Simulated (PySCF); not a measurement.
**PBE0/STO-3G run of BHCl2 (SMILES [H]B(Cl)Cl)**

Aim: the energy change on altering one bond length of BHCl2 at PBE0/STO-3G, from 2 runs. Input form: a Python script.

The results are computed with PySCF 2.14.0.

23 further runs of the same task are left out: 10 that didn't finish, 13 set aside as unsound or not needed.

### 1 The system as given

BHCl2 has 4 atoms, charge 0, and is taken as a singlet. As SMILES, `[H]B(Cl)Cl`. Geometry: relaxed at GFN2-xTB.

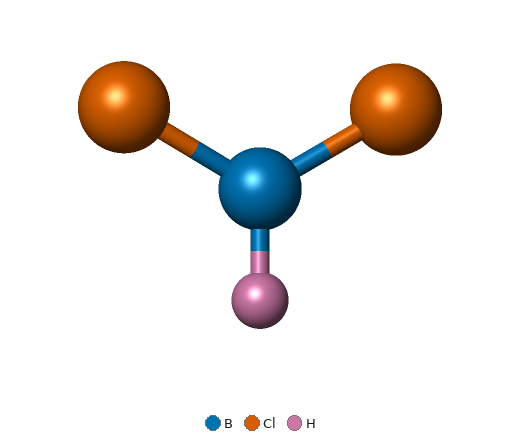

Viewed from a chosen angle; boron blue, chlorine orange, hydrogen pink.

### 2 A single-point energy at PBE0/STO-3G

File run.py:

```python
from pyscf import gto, dft

mol = gto.M(
    atom='''
B     -0.127122    -0.212311     0.002192
Cl     3.086660    -0.275446     0.023773
Cl    -1.688546     2.598978    -0.033051
H     -1.270992    -2.111221     0.007086
''',
    max_memory=1860,
    basis='sto-3g',
    spin=0,
    verbose=3,
    unit='bohr',
)

ks = dft.RKS(mol)
ks.xc = 'pbe0'
ks.grids.level = 5
ks.conv_tol = 1e-10
ks.kernel()
if not ks.converged:
    ks = ks.newton().run(ks.mo_coeff, ks.mo_occ)

e_tot = ks.e_tot
print('Final energy', e_tot)
```

Started as:

```
$ OMP_NUM_THREADS=1 python run.py
```

Standard output:

```text
converged SCF energy = -935.282583711418
Final energy -935.2825837114182
```

Wall time 2.7 s (1 thread of Arm Neoverse V1, shared host); peak memory 0.22 GiB.

### 3 The distorted shape

File job.py:

```python
from pyscf import gto, dft

mol = gto.M(
    atom=[
    ('B', (1.420002, -2.790130, 0.034730)),
    ('Cl', (3.120662, -2.823540, 0.046150)),
    ('Cl', (-0.893540, 1.375320, -0.017490)),
    ('H', (0.814692, -3.794990, 0.037320)),
],
    basis='sto-3g',
    charge=0,
    max_memory=1860,
    spin=0,
    verbose=3,
)

mf = dft.UKS(mol, xc='pbe0')
mf.grids.level = 5
mf.conv_tol = 1e-10
mf.kernel()
if not mf.converged:
    mf = mf.newton().run(mf.mo_coeff, mf.mo_occ)
for _ in range(3):
    mo, _, stable, _ = mf.stability(return_status=True)
    if stable:
        break
    mf.kernel(mf.make_rdm1(mo, mf.mo_occ))

e_tot = mf.e_tot
print('E = %.10f Eh' % e_tot)
```

Started as:

```
$ OMP_NUM_THREADS=1 python job.py
```

Standard output:

```text
WARN: HOMO -0.120076898615426 >= LUMO -0.120056400381869

WARN: HOMO -0.0810196949318745 >= LUMO -0.0809056280046388

WARN: HOMO -0.135404249763198 >= LUMO -0.13487684120588

SCF not converged.
SCF energy = -935.066863634921 after 50 cycles  <S^2> = 0.9355091  2S+1 = 2.1776217
converged SCF energy = -935.067032974395  <S^2> = 0.93274781  2S+1 = 2.1750842
<class 'pyscf.soscf.newton_ah.SecondOrderUKS'> wavefunction is stable in the internal stability analysis
E = -935.0670329744 Eh
```

Run time: 44 s. Hardware: 1 thread of Arm Neoverse V1, shared host; peak memory 0.4 GiB.

### 4 Outcome

At PBE0/STO-3G:

```
                                                          quantity          value
                                         first shape: total energy  -935.28258 Eh
                                        first shape: dipole moment         0.79 D
                                          first shape: HOMO energy       -7.91 eV
                                          first shape: LUMO energy        0.40 eV
                                        first shape: HOMO–LUMO gap        8.31 eV
                                     distorted shape: total energy  -935.06703 Eh
                                    distorted shape: dipole moment         1.40 D
                                      distorted shape: HOMO energy       -4.77 eV
                                      distorted shape: LUMO energy       -3.87 eV
                                    distorted shape: HOMO–LUMO gap        0.90 eV
                                             distorted shape: ⟨S²⟩          0.933
energy change with the B1–Cl3 bond stretched from 1.702 to 4.765 Å       5.865 eV
```

What this shows: With the B1–Cl3 bond stretched from 1.702 to 4.765 Å the energy rises by 5.87 eV (135 kcal/mol). The first shape isn't relaxed at this level, so the change isn't measured from a minimum. The minimal basis adds a large error of its own. Mulliken charges (first shape) run from -0.12 on Cl3 to +0.23 on B1; they depend strongly on the basis. ⟨S²⟩ (distorted shape) is 0.93 where a pure singlet has 0.00: the reference is spin-contaminated.
